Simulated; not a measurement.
# Calculations on C₂H₅PSi

Part 1: Relaxation

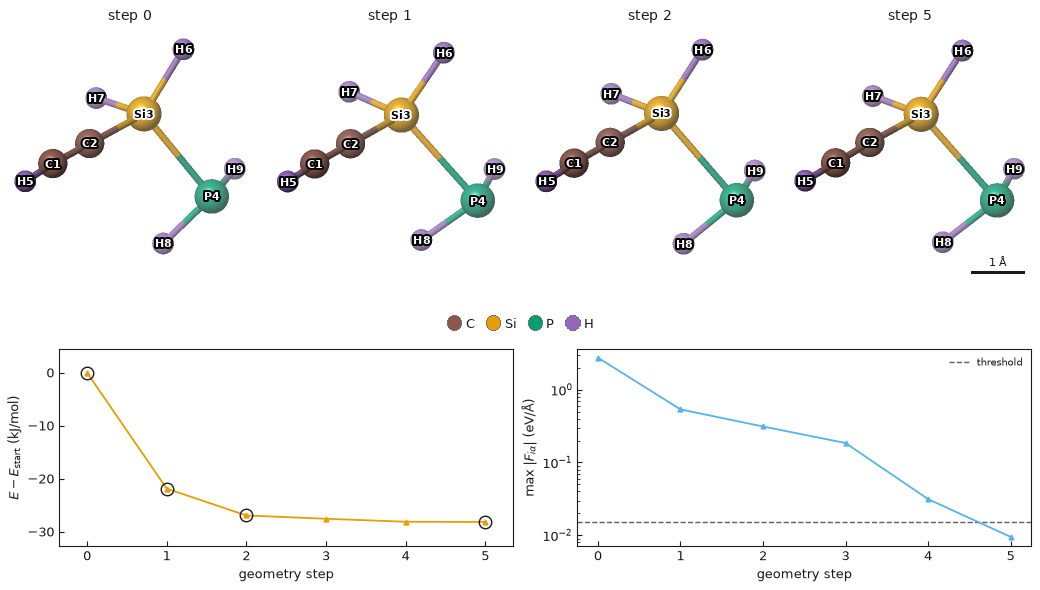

Frames of a relaxation of C2H5PSi, marked on the history of the run. Style: ball-and-stick. Shown from a free direction.

The run was meant to prepare an end point of a later path (inversion) calculation, from a guessed geometry; whether the relaxed structure still is that end point isn't judged here.

Theory: RKS LDA/def2-SVP. Set-up: no spin polarisation; force threshold 0.015 eV/Å; at most 40 steps.

Question: Describe the path.

Answer: After 5 geometry steps the energy has fallen by 28.2 kJ/mol. The largest force component goes from 2.8 to 0.0095 eV/Å. The largest move after the best rigid fit is that of P4, 0.13 Å. Largest moves by element: P 0.13 Å, H 0.08 Å, Si 0.06 Å, C 0.06 Å. Among the contacts that change: Si3–P4 2.129 → 2.259 Å, P4–H8 1.391 → 1.443 Å, C2–Si3 1.868 → 1.821 Å, Si3–H7 1.531 → 1.506 Å. Among the angles between lasting bonds that change: Si3–P4–H8 99.6° → 91.8°, Si3–P4–H9 98.4° → 91.6°, C2–C1–H5 173.2° → 179.7°. From step 0 to 1: H7 moves most (0.18 Å), energy −21.9 kJ/mol. From step 1 to 2: H8 moves most (0.10 Å), energy −5.06 kJ/mol. From step 2 to 5: H7 moves most (0.06 Å), energy −1.22 kJ/mol.

Part 2: Relaxation

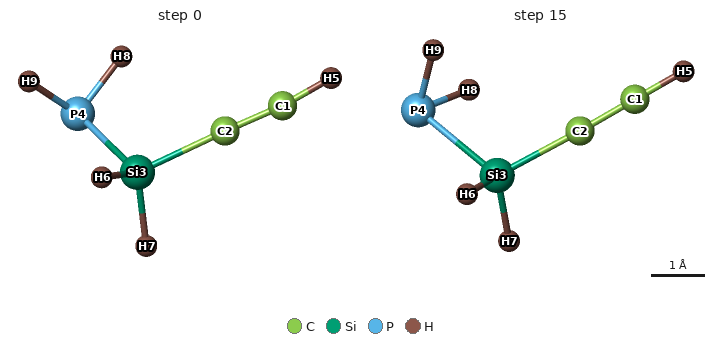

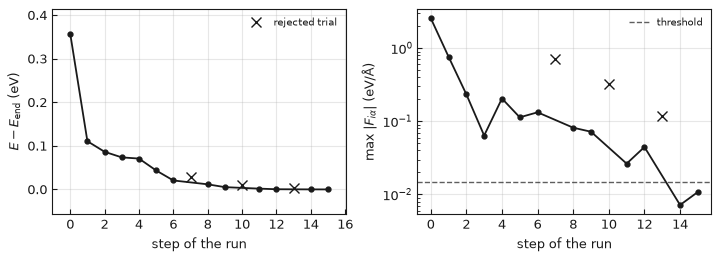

First and last geometry of a relaxation of C2H5PSi, with the history of the run. The picture is a ball-and-stick view, seen at a tilt.

The run was meant to prepare an end point of a later path (inversion) calculation, from a guessed geometry; whether the relaxed structure still is that end point isn't judged here.

Level of theory: RKS LDA/def2-SVP. (no spin polarisation; force threshold 0.015 eV/Å; at most 40 steps)

> Did the run converge, and what did it change?

It converged. The energy falls by 0.357 eV in 12 accepted moves (15 points after the start). The largest force component goes from 2.6 to 0.011 eV/Å. The line search rejected the trial steps at points 7, 10, 13 of the run, counted from 0. The largest move after the best rigid fit is that of H9, 1.05 Å. Largest moves by element: H 1.05 Å, P 0.47 Å, C 0.24 Å, Si 0.06 Å. Some distances before and after: Si3–P4 2.129 → 2.258 Å, P4–H8 1.391 → 1.444 Å, C2–Si3 1.868 → 1.821 Å, Si3–H7 1.531 → 1.505 Å. Bond angles that change, for instance: Si3–P4–H8 99.6° → 91.8°, Si3–P4–H9 98.4° → 91.7°, C2–C1–H5 173.2° → 179.8°. Among other motions, groups turn about Si3–P4 by about 55°.

Part 3: Path

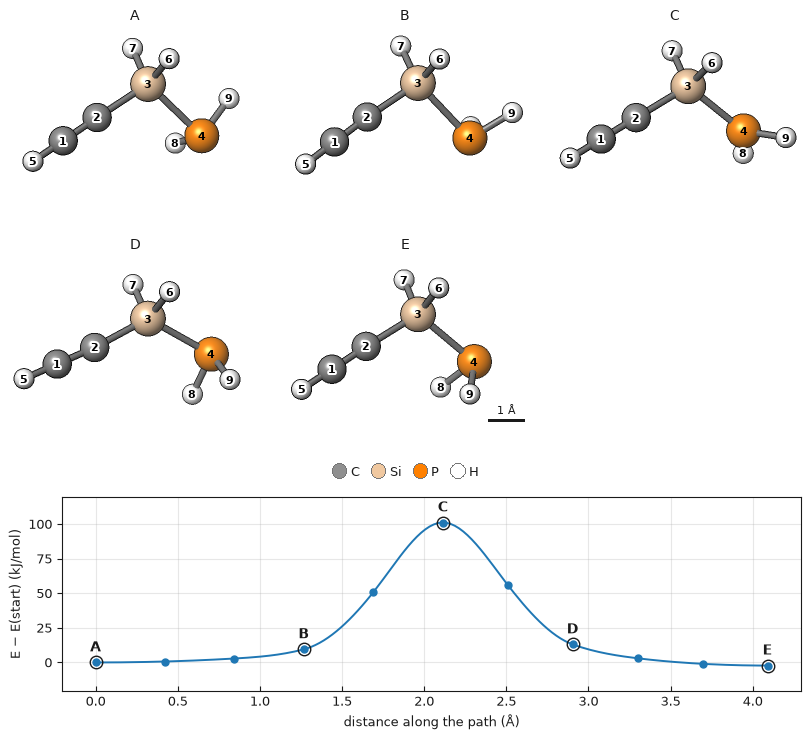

NEB run on C2H5PSi. Images are numbered from 0 (start) to 10 (end). Frames A to E are images 0, 3, 5, 7, 10. A ball-and-stick model, seen at a tilt.

Computed with an electronic-structure code, RKS LDA/def2-SVP.

The input:
```yaml
crystal:
  periodic: [false, false, false]
  atoms:
    - { symbol: C, position_ang: [1.411907, 1.001774, -1.884527] }
    - { symbol: C, position_ang: [0.864323, 0.727482, -0.823935] }
    - { symbol: Si, position_ang: [0.030428, 0.286021, 0.73332] }
    - { symbol: P, position_ang: [-1.776984, -0.964144, 0.211431] }
    - { symbol: H, position_ang: [1.899973, 1.249183, -2.822746] }
    - { symbol: H, position_ang: [-0.448523, 1.540992, 1.413485] }
    - { symbol: H, position_ang: [1.01358, -0.412312, 1.636076] }
    - { symbol: H, position_ang: [-0.954311, -2.115898, -0.070435] }
    - { symbol: H, position_ang: [-1.951893, -1.359299, 1.590231] }
basis:
  gaussian: { orbitals: def2-SVP }
hamiltonian:
  xc: lda
neb:
  order_check: false
  images: 9
  f_tol: 0.03
  max_iterations: 60
  initial_path: idpp
  final_atoms:
    - { symbol: C, position_ang: [1.15063658, 0.88611339, -1.82592632] }
    - { symbol: C, position_ang: [0.77057374, 0.6394395, -0.68739981] }
    - { symbol: Si, position_ang: [0.16497429, 0.23123065, 0.98053263] }
    - { symbol: P, position_ang: [-1.48608491, -1.308622, 0.9680993] }
    - { symbol: H, position_ang: [1.49042928, 1.10787253, -2.83330865] }
    - { symbol: H, position_ang: [-0.36498353, 1.4774611, 1.63646467] }
    - { symbol: H, position_ang: [1.30200226, -0.31121867, 1.803366] }
    - { symbol: H, position_ang: [-0.76233121, -2.14437571, 0.0399084] }
    - { symbol: H, position_ang: [-2.1767165, -0.62410178, -0.09883623] }
```

Command:
```bash
dft run input.yaml --threads 1 --pin off --max-ram 2048MiB --backend cpu --events-out ev --progress --plain --runs-dir out
```

**Read off the barrier and say what moves.**

The highest point, image 5, lies 101.1 kJ/mol above the start and 103.4 kJ/mol above the end; the end is at −2.3 kJ/mol relative to the start. The motion is an umbrella inversion at P4. No bond forms or breaks between the ends. Bond angles that change up to the highest image, for instance: Si3–P4–H8 91.8° → 125.7°, Si3–P4–H9 91.6° → 121.2°. The band converged in 12 iterations, with a climbing image at the top. At the top, the vibrational analysis gives one imaginary mode (681i cm⁻¹), as a transition state must have.

Wall times: LDA/def2-SVP relaxation (2 runs, 9 atoms), 11 to 28 s each; LDA/def2-SVP vibrational analysis, 55 s; LDA/def2-SVP path search (9 atoms), 2.7 min. They ran on one thread of Arm Neoverse V2. This isn't a like-for-like benchmark. The hosts were shared, and the program was a development build.
